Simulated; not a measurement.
Input

```
crystal:
  lattice:
    - [-5.0757632812, 2.9304932979, -0.0185267983]
    - [-0.0168899962, 0.0097514438, -6.0158941031]
    - [-1.7016895818, -8.8083994057, 0.0092633992]
  atoms:
    - { symbol: Ta, position: [0.3891730331, -0.0034000124, 0.8031396576] }
    - { symbol: Ta, position: [0.8167690343, -0.0023204414, 0.6217471529] }
    - { symbol: Ta, position: [0.2153049481, -0.0017880403, 0.4] }
    - { symbol: Ta, position: [0.5950218814, -0.0023204414, 0.1782528471] }
    - { symbol: Ta, position: [-0.0139666245, -0.0034000124, -0.0031396576] }
    - { symbol: Se, position: [0.1329428902, 0.2811404533, 0.6026356171] }
    - { symbol: Se, position: [0.5411123024, 0.2704912423, 0.4] }
    - { symbol: Se, position: [0.9303072732, 0.2811404533, 0.1973643829] }
    - { symbol: S, position: [0.3234918607, 0.2539475369, 0.9985631999] }
    - { symbol: S, position: [0.7249286607, 0.2539475369, 0.8014368001] }
    - { symbol: Se, position: [0.4718069001, 0.7180686068, 0.6023433825] }
    - { symbol: S, position: [0.866337337, 0.7714556847, 0.4] }
    - { symbol: Se, position: [0.2694635176, 0.7180686068, 0.1976566175] }
    - { symbol: S, position: [0.6675770032, 0.7324844135, 0.9978470206] }
    - { symbol: S, position: [0.0697299825, 0.7324844135, 0.8021529794] }
basis:
  ecutwfc: 420
kpoints:
  mp_grid: { grid: [6, 6, 6] }
hamiltonian:
  xc: pbe
  dispersion: d3bj
scf:
  occupations: { method: gaussian, width: 0.1 }
output:
  forces: true
  stress: true
  eigenvalues: true
  write_density: true
  write_potential: true
  elf: true
  volumetric_format: npy
relax:
  adjacent_minimum: "off"
  f_tol: 0.005
  max_steps: 80
  cell: { stress_tol: 0.05 }
```

Run with:

```sh
dft run input.yaml --threads 4 --pin off --max-ram 10240MiB --backend cpu --events-out ev --progress --plain --runs-dir out
```

Below, planes, directions and counts refer to the conventional cell (a = 5.87 Å, b = 16.97 Å, c = 5.99 Å, α = 90.00°, β = 90.30°, γ = 90.00°).

The fields are those of the relaxed geometry.

Space group Cm; a generated structure, not necessarily the stable one; computed without spin polarisation.

These are results of DFT PBE+D3(BJ), scalar-relativistic, plane waves, PAW, not measurements.

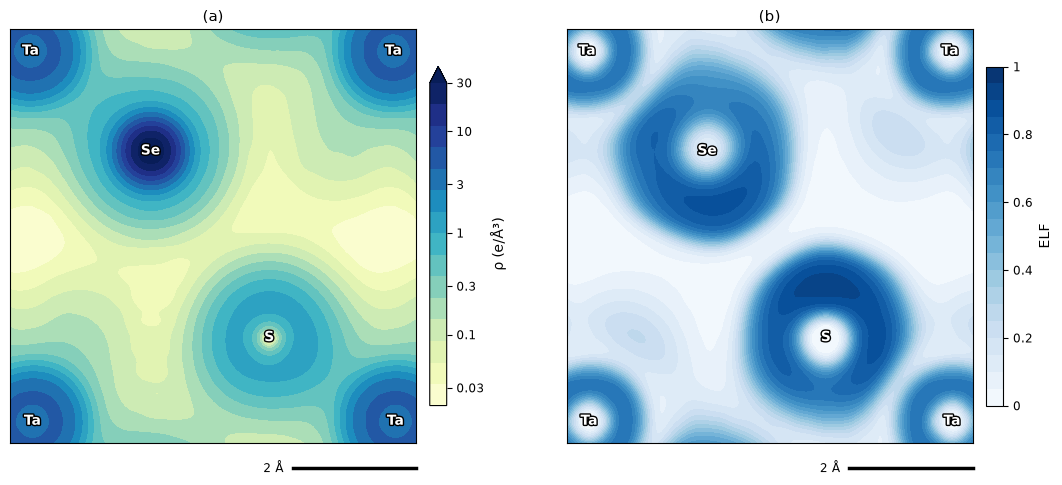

TaSeS. (a) valence pseudo-density; (b) ELF on the (010) plane of the conventional cell.

What do the fields say about this system?

Answer. Atoms in the plane: Ta, Se and S. Ta–Se (2.53 Å): ρ is about 0.53 e/Å³ halfway; the ELF is about 0.50 at the midpoint. Ta–S (2.45 Å): ρ is about 0.55 e/Å³ halfway; the ELF peaks at about 0.85 in the valence shell of S, 0.8 Å from its nucleus, and is about 0.45 at the midpoint. Between the atoms the lowest density in this plane is 0.02 e/Å³. The features right at Ta lie inside the PAW spheres, where the map follows smoothed inner orbitals and isn't to be read closely.

Time and hardware: the PBE+D3(BJ) cell relaxation behind this (15 atoms in its input) took 16 min on 4 threads of Arm Neoverse V1, with a peak memory of 1.9 GiB. The host was shared with other jobs. The program was a development build.
